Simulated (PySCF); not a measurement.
**C4H7F3OSi2 (SMILES O=C(C1[SiH2]C[SiH2]1)C(F)(F)F): density, localisation and related maps**

```yaml
atoms:
  - { symbol: O, position_ang: [-0.7852, -1.8677, 0.2244] }
  - { symbol: C, position_ang: [-1.1102, -0.7026, 0.1427] }
  - { symbol: C, position_ang: [-0.2516, 0.4405, 0.2658] }
  - { symbol: Si, position_ang: [0.9479, 0.4449, -1.2939] }
  - { symbol: C, position_ang: [2.3814, 0.0379, -0.0965] }
  - { symbol: Si, position_ang: [1.2396, 0.0969, 1.4498] }
  - { symbol: C, position_ang: [-2.5843, -0.3462, -0.1892] }
  - { symbol: F, position_ang: [-2.6509, 0.4075, -1.3072] }
  - { symbol: F, position_ang: [-3.1465, 0.3873, 0.7900] }
  - { symbol: F, position_ang: [-3.3673, -1.4051, -0.3859] }
  - { symbol: H, position_ang: [-0.8132, 1.3622, 0.3854] }
  - { symbol: H, position_ang: [0.6014, -0.5745, -2.2757] }
  - { symbol: H, position_ang: [0.9474, 1.7910, -1.8633] }
  - { symbol: H, position_ang: [2.8302, -0.9364, -0.2692] }
  - { symbol: H, position_ang: [3.1958, 0.7570, -0.0955] }
  - { symbol: H, position_ang: [1.4561, 1.2618, 2.3091] }
  - { symbol: H, position_ang: [1.1026, -1.1423, 2.1994] }
```

Geometry: GFN2-xTB.

These are results of PBE0/pcSseg-1, SCF density, gas phase, non-relativistic in PySCF, not measurements.

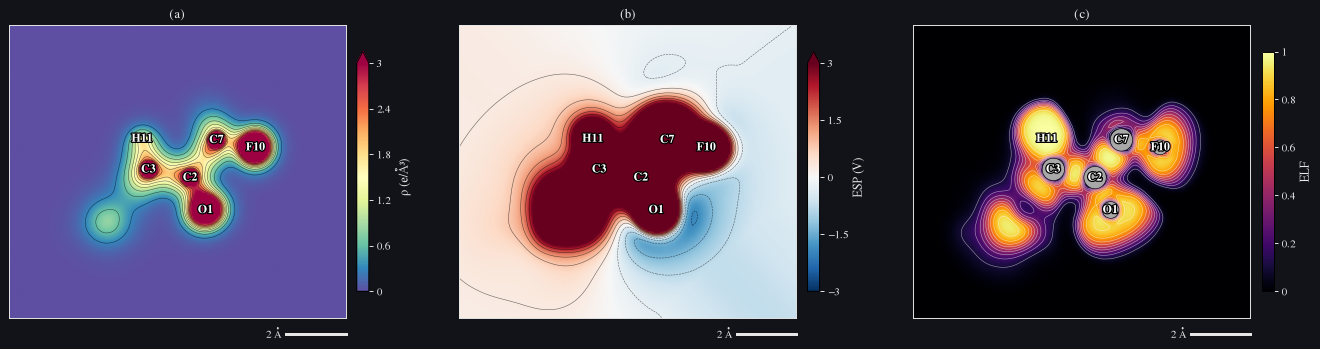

Figure 1. (a) total electron density; (b) electrostatic potential; (c) electron localisation function on the plane of atoms O1, C2 and C7. Grey discs cover the atomic cores in the ELF map.

> Describe what can be read from this map.

The section cuts through O, C, F and H sites.
C–O (1.21 Å): ρ is about 3.3 e/Å³ halfway; the ELF peaks at about 0.85 between the atoms: a short, multiple covalent bond.
C–F (1.33 Å): ρ is about 2.4 e/Å³ halfway; the ELF peaks at about 0.85 between the atoms; a polar covalent bond.
C–C (1.43 Å): ρ at the midpoint is about 1.9 e/Å³; the ELF peaks at about 0.95 between the atoms; a covalent bond.
C–H (1.09 Å): ρ at the midpoint is about 2 e/Å³; the ELF climbs to about 1 towards the hydrogen, as it does in any bond to H (a covalent bond by its length).
C–C (1.55 Å): ρ is about 1.7 e/Å³ halfway; the ELF peaks at about 1 between the atoms; localised, covalent bonding.
The ELF also peaks beside O1 and F10, away from the bonds: lone-pair regions.
In this plane, outside the dense part of the molecule, the potential is most negative (−2.0 V) near O1.

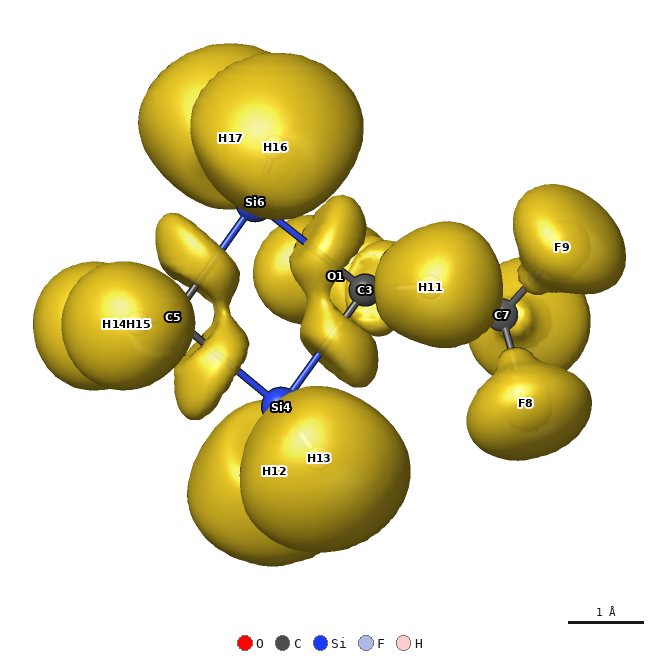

Figure 2. Isosurface of the electron localisation function at 0.75 (yellow), seen at a tilt. Core shells and regions of very low density are left out.

> Identify the bonds, lone pairs and shells in this picture.

The surface consists of two regions between bonded C–C atoms (shared pairs), seven regions around hydrogen nuclei, two regions on C in which the atom's valence shell and bonds are merged, three regions on F in which the atom's valence shell and bonds are merged and one region on O in which the atom's valence shell and bonds are merged.

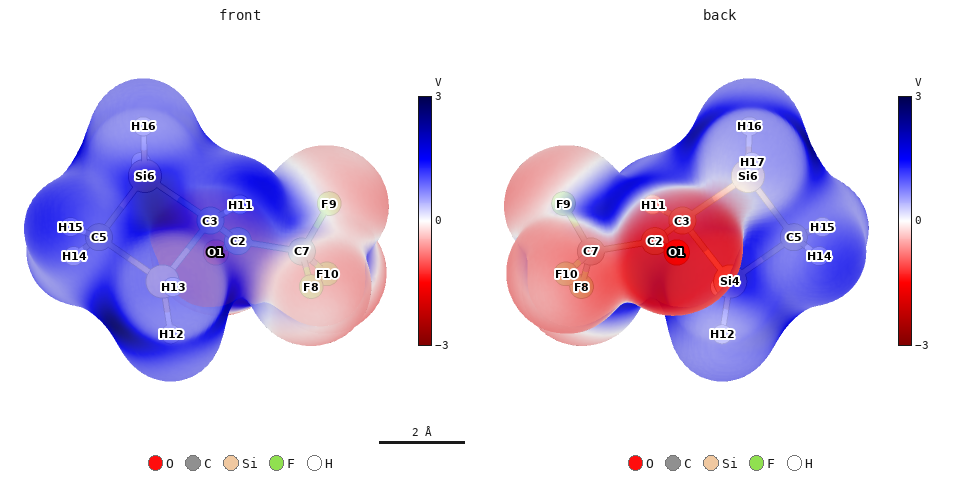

Figure 3. The electrostatic potential painted on the density surface at 0.004 e/bohr³, seen from the front and from behind; the colour scale runs from red (negative) to blue (positive).

> Which sites attract a positive test charge, and which a negative one?

A positive charge is drawn to the negative regions and a negative charge to the positive ones. The most negative region (about −1.8 V) lies over O1, the most positive (about +2.5 V) over Si4 and Si6. O1 is a likely acceptor of a hydrogen bond.

> How polar is the molecule by this calculation?

Its dipole moment is 3.90 D.

Time and hardware: the PBE0/pcSseg-1 NMR shielding run behind this (17 atoms in its input) needed 66 s of wall time on one thread of Arm Neoverse V1, with a peak memory of 0.97 GiB. The host was shared with other jobs.
